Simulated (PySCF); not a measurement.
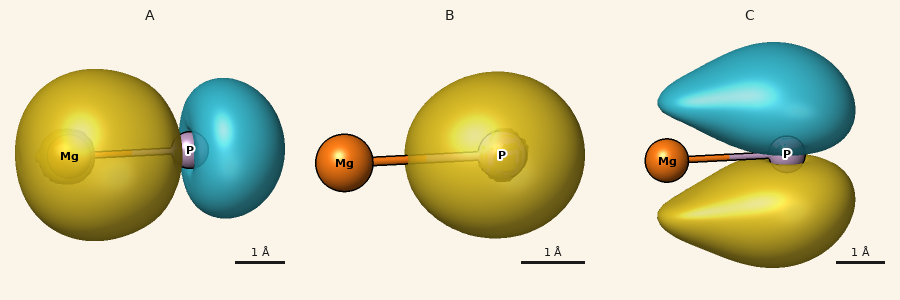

MgP (quartet). Three frontier β-spin orbitals, each drawn at the value that holds 80 % of its norm (yellow and cyan are the two phases), in no order; of a degenerate pair one member is drawn.

Method: PySCF, PBE0/aug-pcseg-1, non-relativistic, at a bond length of 2.596 Å.

> Name the orbitals and rank them from lowest to highest energy.

Orbital B: σ, occupied in this spin, −13.34 eV; mainly on P (100 %).
Orbital A: σ, occupied in this spin, −6.47 eV; shared between the atoms (Mg 40 %, P 60 %).
Orbital C: π, empty in this spin, −2.79 eV; mainly on P (90 %).
